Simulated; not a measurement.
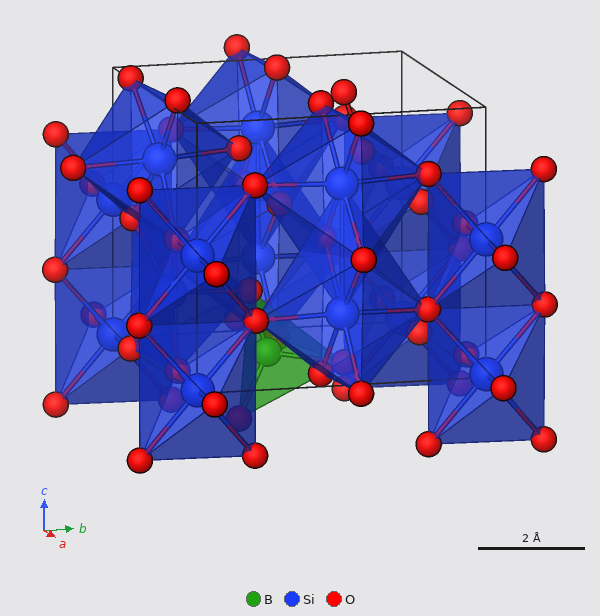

The structure as given in the input (polyhedral view of the cell of the calculation, seen slightly off an axis; polyhedra are completed across the faces of the cell). An atom can appear more than once, as a periodic image.

Run report: Si₆BO₁₆ (charge +1), nudged elastic band (part 1 of 3)

- system: Si₆BO₁₆ (defect cell, 23 atoms in the cell, total charge +1)
- method: DFT PBEsol, scalar-relativistic, plane waves, PAW, PAW set soft_1, no spin polarisation

The structure derives from an entry of the Crystallography Open Database. The run did not end well. It belongs to a series of runs on one base structure; here: band between the two ends.

### Input
```yaml
crystal:
  lattice:
    - [-4.044, -4.044, 0.0]
    - [4.044, -4.044, 0.0]
    - [0.0, 0.0, 5.238]
  atoms:
    - { symbol: B, position: [0.41619054, 0.41359138, 0.0083718] }
    - { symbol: Si, position: [-1.898e-05, 0.5033414, 0.26758098] }
    - { symbol: O, position: [0.18984049, 0.51319949, 0.00827383] }
    - { symbol: O, position: [0.01472943, 0.20022863, 0.26089077] }
    - { symbol: O, position: [0.80650298, 0.48591373, 0.00529747] }
    - { symbol: O, position: [-0.01433499, 0.80456844, 0.26050602] }
    - { symbol: Si, position: [0.00307652, 0.50107601, 0.74768446] }
    - { symbol: O, position: [0.20367473, 0.5183433, 0.50600172] }
    - { symbol: O, position: [0.01412041, 0.19726172, 0.76186373] }
    - { symbol: O, position: [0.805203, 0.49887286, 0.50845256] }
    - { symbol: O, position: [-0.01118204, 0.80576468, 0.76222488] }
    - { symbol: Si, position: [0.00398409, 0.00165918, 0.01290334] }
    - { symbol: Si, position: [0.49922085, 0.05198573, 0.26777004] }
    - { symbol: O, position: [0.69864732, 0.02061668, 0.02171891] }
    - { symbol: O, position: [0.57208381, 0.63353337, -0.0109007] }
    - { symbol: O, position: [0.3090001, -0.02832672, 0.02579475] }
    - { symbol: O, position: [0.47473746, 0.33528236, 0.25256227] }
    - { symbol: Si, position: [0.00081111, 0.00168564, 0.51096501] }
    - { symbol: Si, position: [0.50258659, 0.01456807, 0.76355801] }
    - { symbol: O, position: [0.69583203, 0.01750483, 0.50602404] }
    - { symbol: O, position: [0.53282201, 0.70760499, 0.75670776] }
    - { symbol: O, position: [0.30931617, -0.02222729, 0.50776811] }
    - { symbol: O, position: [0.46820515, 0.30074255, 0.77980593] }
total_charge: 1
basis:
  ecutwfc: 420.0
kpoints:
  mp_grid: { grid: [2, 2, 2] }
hamiltonian:
  xc: pbesol
  pseudopotentials: { kind: paw, paw: { folder: soft_1 } }
scf:
  occupations: { method: gaussian, width: 0.05 }
  lower_state_search: "off"
neb:
  images: 7
  f_tol: 0.03
  initial_path: idpp
  max_iterations: 26
  final_atoms:
    - { symbol: B, position: [0.5, 0.5, 0.5] }
    - { symbol: Si, position: [0.0, 0.5, 0.25007617] }
    - { symbol: O, position: [0.19672193, 0.5, 0.0] }
    - { symbol: O, position: [0.0, 0.19631122, 0.25134099] }
    - { symbol: O, position: [0.80327807, 0.5, 0.0] }
    - { symbol: O, position: [0.0, 0.80368878, 0.25134099] }
    - { symbol: Si, position: [0.0, 0.5, 0.74992383] }
    - { symbol: O, position: [0.20006801, 0.5, 0.5] }
    - { symbol: O, position: [0.0, 0.19631122, 0.74865901] }
    - { symbol: O, position: [0.79993199, 0.5, 0.5] }
    - { symbol: O, position: [0.0, 0.80368878, 0.74865901] }
    - { symbol: Si, position: [0.0, 0.0, 0.0] }
    - { symbol: Si, position: [0.5, 0.0, 0.24830909] }
    - { symbol: O, position: [0.69529997, 0.0, 0.0] }
    - { symbol: O, position: [0.5, 0.69183341, 0.28454439] }
    - { symbol: O, position: [0.30470003, 0.0, 0.0] }
    - { symbol: O, position: [0.5, 0.30816659, 0.28454439] }
    - { symbol: Si, position: [0.0, 0.0, 0.5] }
    - { symbol: Si, position: [0.5, 0.0, 0.75169091] }
    - { symbol: O, position: [0.69816776, 0.0, 0.5] }
    - { symbol: O, position: [0.5, 0.69183341, 0.71545561] }
    - { symbol: O, position: [0.30183224, 0.0, 0.5] }
    - { symbol: O, position: [0.5, 0.30816659, 0.71545561] }
  order_check: true
```

Hardware: 1 thread of Arm Neoverse V1, 24 GiB of memory available, shared host.

Launched with:
```bash
dft run input.yaml --threads 1 --pin off --max-ram 3072MiB --backend cpu --events-out ev --progress --plain --runs-dir out
```

### What the program printed
```
Warning: neb: disabling space-group detection — the band's intermediate images generally break the endpoint symmetry, so no spatial operation reduces the k-mesh or symmetrises the density, except that a semilocal band can use its path's symmetry ahead of convergence; time reversal is kept, so that k and −k are solved as one point where they differ and the mesh holds both, and exact exchange and, on two spinor components, a DFT+U term hold to it where the run has them: on two components no moment then forms, and a state that bears one, which a typed moment (crystal.atoms[].spin; refused beside efield: under a hybrid functional) reaches, can lie lower, under hf by electronvolts; crystal.symmetry.detect: false (a key that needs symmetry detection or time reversal refuses this as the deck is read) with time_reversal: false beside it drops time reversal too
Warning: [file] the record states the generating functional pbe (its physics header spells it `PBE`), which answers neither for hamiltonian.xc's functional nor for the pbesol family's — results may be inconsistent (PPs are generated against a specific XC)
Warning: [file] the record states the generating functional pbe (its physics header spells it `PBE`), which answers neither for hamiltonian.xc's functional nor for the pbesol family's — results may be inconsistent (PPs are generated against a specific XC)
Warning: [file] the record states the generating functional pbe (its physics header spells it `PBE`), which answers neither for hamiltonian.xc's functional nor for the pbesol family's — results may be inconsistent (PPs are generated against a specific XC)
Engine: dft, aarch64-unknown-linux-gnu
Pseudopotentials: kind: paw
Pseudopotential: B, paw, valence charge 3, recommended cutoff 420 eV (normal), [file]
Pseudopotential: Si, paw, valence charge 4, recommended cutoff 420 eV (normal), [file]
Pseudopotential: O, paw, valence charge 6, recommended cutoff 420 eV (normal), [file]
Functional definition: PBEsol
  exchange = pbesol_x
  correlation = pbesol_c
NEB image 0
Crystal: 23 atoms, lattice volume = 171.324 Å³
Basis set: ecut = 420 eV, 3349 PW (Γ), exchange–correlation on 80×80×72 points (8 copies of the dense FFT grid, shifted against one another)
Bands: 84, of which v1, the nominal top of the filled ones, is band 61 counted from 1 (60 counted from 0)
Symmetry: 1 space group operations
k-points: 8
Non-local potential: B, projectors of the file, l = 0: 2, l = 1: 2, l = 2: 1
Non-local potential: Si, projectors of the file, l = 0: 2, l = 1: 2, l = 2: 1
Non-local potential: O, projectors of the file, l = 0: 2, l = 1: 2, l = 2: 1
PAW form: soft (Blöchl's): semilocal exchange-correlation on the pseudo side does not see the compensation charge
PAW frozen core: B, regenerated for the run's functional, and the local potential with it (the file was generated under x = pbe(κ = 0.804, μ = 0.2195149727645171), c = pbe(β = 0.06672455060314922))
PAW frozen core: Si, regenerated for the run's functional, and the local potential with it (the file was generated under x = pbe(κ = 0.804, μ = 0.2195149727645171), c = pbe(β = 0.06672455060314922))
PAW frozen core: O, regenerated for the run's functional, and the local potential with it (the file was generated under x = pbe(κ = 0.804, μ = 0.2195149727645171), c = pbe(β = 0.06672455060314922))
PAW one-centre angular grid: B, 110 points (default); XC on 64 Gauss nodes
PAW one-centre angular grid: Si, 110 points (default); XC on 64 Gauss nodes
PAW one-centre angular grid: O, 110 points (default); XC on 64 Gauss nodes
Initial density: superposition of atomic densities (chi_scale 0.1, normalization cell, long waves kept (reshape's long-wave potential 0.28 eV rms))
Initial wavefunctions: pseudopotential atomic-orbital guess
Functional: x = pbesol(κ = 0.804, μ = 0.12345679012345678), c = pbesol(β = 0.046)
SCF iter   1: F=—  HF=-12888.265366 eV  |F-HF|=—  |Δ(HF+E_count)|=         —  Δρ=1.97e-1  dr2=7.60e1  ethr=3.10e-3  ⟨swp⟩=6.6  Hψ=3180  notcnv=0  defer=87
preconditioner: auto → Resta (q_TF=auto, 2.578 Å⁻¹)  ε∞=3.6  [insulator: Δε(μ)=0.723 eV  Ē_g=19.527 eV  σ=0.050 eV  W_gap=1.00  n_scr=48 (ndim 8)  ℏωp=31.3 eV  f_vac=0.003  D(μ)=0.00/eV (n_scr^D=0)  ε∞_Penn≈3.6]
SCF iter   2: F=—  HF=-12874.279805 eV  |F-HF|=—  |Δ(HF+E_count)|=    1.40e1  Δρ=9.57e-2  dr2=1.04e1  ethr=3.10e-3  ⟨swp⟩=4.8  Hψ=1462  notcnv=0  defer=149
SCF iter   3: F=—  HF=-12872.261462 eV  |F-HF|=—  |Δ(HF+E_count)|=    2.02e0  Δρ=3.94e-2  dr2=1.57e0  ethr=3.10e-3  ⟨swp⟩=2.6  Hψ=1267  notcnv=0  defer=144
SCF iter   4: F=—  HF=-12871.963253 eV  |F-HF|=—  |Δ(HF+E_count)|=   2.98e-1  Δρ=1.45e-2  dr2=2.13e-1  ethr=1.28e-3  ⟨swp⟩=3.1  Hψ=1082  notcnv=0  defer=144
SCF iter   5: F=—  HF=-12871.939609 eV  |F-HF|=—  |Δ(HF+E_count)|=   2.36e-2  Δρ=6.48e-3  dr2=7.67e-2  ethr=1.74e-4  ⟨swp⟩=3.4  Hψ=773  notcnv=0  defer=131
SCF iter   6: F=—  HF=-12871.936454 eV  |F-HF|=—  |Δ(HF+E_count)|=   3.15e-3  Δρ=2.06e-3  dr2=3.81e-3  ethr=6.28e-5  ⟨swp⟩=2.9  Hψ=924  notcnv=0  defer=131
SCF iter   7: F=—  HF=-12871.937224 eV  |F-HF|=—  |Δ(HF+E_count)|=   7.70e-4  Δρ=1.04e-3  dr2=1.04e-3  ethr=3.12e-6  ⟨swp⟩=2.0  Hψ=929  notcnv=0  defer=131
SCF iter   8: F=—  HF=-12871.937352 eV  |F-HF|=—  |Δ(HF+E_count)|=   1.28e-4  Δρ=2.44e-4  dr2=9.81e-5  ethr=8.54e-7  ⟨swp⟩=2.0  Hψ=652  notcnv=0  defer=131
SCF iter   9: F=—  HF=-12871.937650 eV  |F-HF|=—  |Δ(HF+E_count)|=   2.98e-4  Δρ=7.34e-5  dr2=8.64e-6  ethr=8.04e-8  ⟨swp⟩=2.0  Hψ=1001  notcnv=0  defer=131
SCF iter  10: F=—  HF=-12871.937660 eV  |F-HF|=—  |Δ(HF+E_count)|=   9.93e-6  Δρ=2.01e-5  dr2=6.53e-7  ethr=7.08e-9  ⟨swp⟩=2.0  Hψ=929  notcnv=0  defer=131
SCF iter  11: F=-12871.937660 eV  HF=-12871.937660 eV  |F-HF|=4.99e-9  |Δ(HF+E_count)|=   6.36e-7  Δρ=6.73e-6  dr2=6.42e-8  ethr=8.20e-11  ⟨swp⟩=5.0  Hψ=2516  notcnv=0
SCF 1 converged in 11 iterations: F = -12871.937660 eV  dr2 = 6.42e-8
  greatest PAW one-centre occupation: 0.878 electrons in one spin orbital (limit 2), on the O atom at site 20 (counted from 0), in its partial waves of l = 0
NSCF: frozen V_eff on 8 k-points
NEB image 8
Initial density: superposition of atomic densities (chi_scale 0.1, normalization cell, long waves kept (reshape's long-wave potential 0.22 eV rms))
SCF iter   1: F=—  HF=-12877.341363 eV  |F-HF|=—  |Δ(HF+E_count)|=         —  Δρ=1.60e-1  dr2=3.90e1  ethr=3.10e-3  ⟨swp⟩=7.2  Hψ=3330  notcnv=0  defer=48
preconditioner: auto → Kerker (q_TF=auto, 2.578 Å⁻¹)  [metal: Δε(μ)=0.036 eV  Ē_g=18.867 eV  σ=0.050 eV  W_gap=0.39  n_scr=48 (ndim 8)  ℏωp=31.3 eV  f_vac=0.000  D(μ)=12.45/eV (n_scr^D=138)]
SCF iter   2: F=—  HF=-12869.904068 eV  |F-HF|=—  |Δ(HF+E_count)|=    7.44e0  Δρ=6.34e-2  dr2=7.33e0  ethr=3.10e-3  ⟨swp⟩=3.0  Hψ=1355  notcnv=0  defer=117
SCF iter   3: F=—  HF=-12868.428524 eV  |F-HF|=—  |Δ(HF+E_count)|=    1.48e0  Δρ=1.98e-2  dr2=6.22e-1  ethr=3.10e-3  ⟨swp⟩=2.8  Hψ=1141  notcnv=0  defer=124
SCF iter   4: F=—  HF=-12868.348053 eV  |F-HF|=—  |Δ(HF+E_count)|=   8.05e-2  Δρ=1.05e-2  dr2=1.17e-1  ethr=5.10e-4  ⟨swp⟩=3.4  Hψ=920  notcnv=0  defer=124
SCF iter   5: F=—  HF=-12868.337240 eV  |F-HF|=—  |Δ(HF+E_count)|=   1.08e-2  Δρ=2.72e-3  dr2=3.68e-2  ethr=9.59e-5  ⟨swp⟩=2.0  Hψ=626  notcnv=0  defer=119
SCF iter   6: F=—  HF=-12868.334020 eV  |F-HF|=—  |Δ(HF+E_count)|=   3.22e-3  Δρ=1.61e-3  dr2=5.27e-3  ethr=3.02e-5  ⟨swp⟩=1.8  Hψ=631  notcnv=0  defer=119
SCF iter   7: F=—  HF=-12868.333242 eV  |F-HF|=—  |Δ(HF+E_count)|=   7.78e-4  Δρ=5.27e-4  dr2=4.73e-4  ethr=4.32e-6  ⟨swp⟩=2.5  Hψ=1059  notcnv=0  defer=118
SCF iter   8: F=—  HF=-12868.333236 eV  |F-HF|=—  |Δ(HF+E_count)|=   5.82e-6  Δρ=1.82e-4  dr2=8.17e-5  ethr=3.88e-7  ⟨swp⟩=2.6  Hψ=992  notcnv=0  defer=118
SCF iter   9: F=—  HF=-12868.332893 eV  |F-HF|=—  |Δ(HF+E_count)|=   3.43e-4  Δρ=9.56e-5  dr2=1.20e-5  ethr=6.70e-8  ⟨swp⟩=2.2  Hψ=947  notcnv=0  defer=118
SCF iter  10: F=—  HF=-12868.332893 eV  |F-HF|=—  |Δ(HF+E_count)|=   4.76e-7  Δρ=2.28e-5  dr2=6.98e-7  ethr=9.81e-9  ⟨swp⟩=1.5  Hψ=580  notcnv=0  defer=118
[...]
  greatest PAW one-centre occupation: 0.874 electrons in one spin orbital (limit 2), on the O atom at site 22 (counted from 0), in its partial waves of l = 0
NSCF: frozen V_eff on 8 k-points
NEB end point (image 0): max|allowed force component| = 9.993e-3 eV/Å (the criterion of neb.relax_end_points is 1.000e-2)
NEB end point (image 8): max|allowed force component| = 2.869e-2 eV/Å (the criterion of neb.relax_end_points is 1.000e-2)
NEB image 1
Initial density: superposition of atomic densities (chi_scale 0.1, normalization cell, long waves kept (reshape's long-wave potential 0.26 eV rms))
preconditioner: auto → Resta (q_TF=auto, 2.578 Å⁻¹)  ε∞=3.7  [insulator: Δε(μ)=0.446 eV  Ē_g=19.096 eV  σ=0.050 eV  W_gap=1.00  n_scr=48 (ndim 8)  ℏωp=31.3 eV  f_vac=0.001  D(μ)=0.00/eV (n_scr^D=0)  ε∞_Penn≈3.7]
  greatest PAW one-centre occupation: 0.888 electrons in one spin orbital (limit 2), on the O atom at site 20 (counted from 0), in its partial waves of l = 0
NEB image 2
Initial density: superposition of atomic densities (chi_scale 0.1, normalization cell, long waves kept (reshape's long-wave potential 0.24 eV rms))
preconditioner: auto → Resta (q_TF=auto, 2.578 Å⁻¹)  ε∞=3.8  [insulator: Δε(μ)=0.568 eV  Ē_g=18.863 eV  σ=0.050 eV  W_gap=1.00  n_scr=48 (ndim 8)  ℏωp=31.3 eV  f_vac=0.000  D(μ)=0.00/eV (n_scr^D=0)  ε∞_Penn≈3.8]
  greatest PAW one-centre occupation: 0.892 electrons in one spin orbital (limit 2), on the O atom at site 20 (counted from 0), in its partial waves of l = 0
NEB image 3
Initial density: superposition of atomic densities (chi_scale 0.1, normalization cell, long waves kept (reshape's long-wave potential 0.23 eV rms))
preconditioner: auto → Resta (q_TF=auto, 2.578 Å⁻¹)  ε∞=3.8  [insulator: Δε(μ)=0.278 eV  Ē_g=18.769 eV  σ=0.050 eV  W_gap=1.00  n_scr=48 (ndim 8)  ℏωp=31.3 eV  f_vac=0.000  D(μ)=0.00/eV (n_scr^D=0)  ε∞_Penn≈3.8]
NEB image 4
preconditioner: auto → Kerker (q_TF=auto, 2.578 Å⁻¹)  [metal: Δε(μ)=0.012 eV  Ē_g=18.749 eV  σ=0.050 eV  W_gap=0.13  n_scr=48 (ndim 8)  ℏωp=31.3 eV  f_vac=0.000  D(μ)=11.11/eV (n_scr^D=104)]
  greatest PAW one-centre occupation: 0.890 electrons in one spin orbital (limit 2), on the O atom at site 20 (counted from 0), in its partial waves of l = 0
NEB image 5
preconditioner: auto → Kerker (q_TF=auto, 2.578 Å⁻¹)  [metal: Δε(μ)=0.046 eV  Ē_g=18.740 eV  σ=0.050 eV  W_gap=0.48  n_scr=48 (ndim 8)  ℏωp=31.3 eV  f_vac=0.000  D(μ)=7.17/eV (n_scr^D=72)]
  greatest PAW one-centre occupation: 0.887 electrons in one spin orbital (limit 2), on the O atom at site 20 (counted from 0), in its partial waves of l = 0
NEB image 6
preconditioner: auto → Kerker (q_TF=auto, 2.578 Å⁻¹)  [metal: Δε(μ)=0.067 eV  Ē_g=18.794 eV  σ=0.050 eV  W_gap=0.49  n_scr=48 (ndim 8)  ℏωp=31.3 eV  f_vac=0.000  D(μ)=7.58/eV (n_scr^D=72)]
  greatest PAW one-centre occupation: 0.884 electrons in one spin orbital (limit 2), on the O atom at site 20 (counted from 0), in its partial waves of l = 0
NEB image 7
preconditioner: auto → Kerker (q_TF=auto, 2.578 Å⁻¹)  [metal: Δε(μ)=0.018 eV  Ē_g=18.830 eV  σ=0.050 eV  W_gap=0.20  n_scr=48 (ndim 8)  ℏωp=31.3 eV  f_vac=0.000  D(μ)=7.21/eV (n_scr^D=72)]
  greatest PAW one-centre occupation: 0.879 electrons in one spin orbital (limit 2), on the O atom at site 20 (counted from 0), in its partial waves of l = 0
NEB iter   1: max|band force component| = 4.250e0 eV/Å  barrier→ = 7.2746 eV  barrier← = 3.6699 eV  Δτ_max = 0.1075 Å  (113 SCF iters)
NEB image 1
Initial density: handed on by an earlier stage of this run
Initial wavefunctions: those handed on with the density
preconditioner: auto → LDOS  [metal: Δε(μ)=0.039 eV  Ē_g=18.322 eV  σ=0.050 eV  W_gap=0.42  n_scr=48 (ndim 8)  ℏωp=31.3 eV  f_vac=0.012  D(μ)=8.41/eV (n_scr^D=80)  β→1.0]
  greatest PAW one-centre occupation: 0.886 electrons in one spin orbital (limit 2), on the O atom at site 20 (counted from 0), in its partial waves of l = 0
NEB image 2
preconditioner: auto → Kerker (q_TF=auto, 2.578 Å⁻¹)  [metal: Δε(μ)=0.028 eV  Ē_g=18.035 eV  σ=0.050 eV  W_gap=0.30  n_scr=48 (ndim 8)  ℏωp=31.3 eV  f_vac=0.005  D(μ)=13.94/eV (n_scr^D=162)]
  greatest PAW one-centre occupation: 0.891 electrons in one spin orbital (limit 2), on the O atom at site 20 (counted from 0), in its partial waves of l = 0
NEB image 3
preconditioner: auto → Kerker (q_TF=auto, 2.578 Å⁻¹)  [metal: Δε(μ)=0.005 eV  Ē_g=17.958 eV  σ=0.050 eV  W_gap=0.06  n_scr=48 (ndim 8)  ℏωp=31.3 eV  f_vac=0.000  D(μ)=16.68/eV (n_scr^D=210)]
```
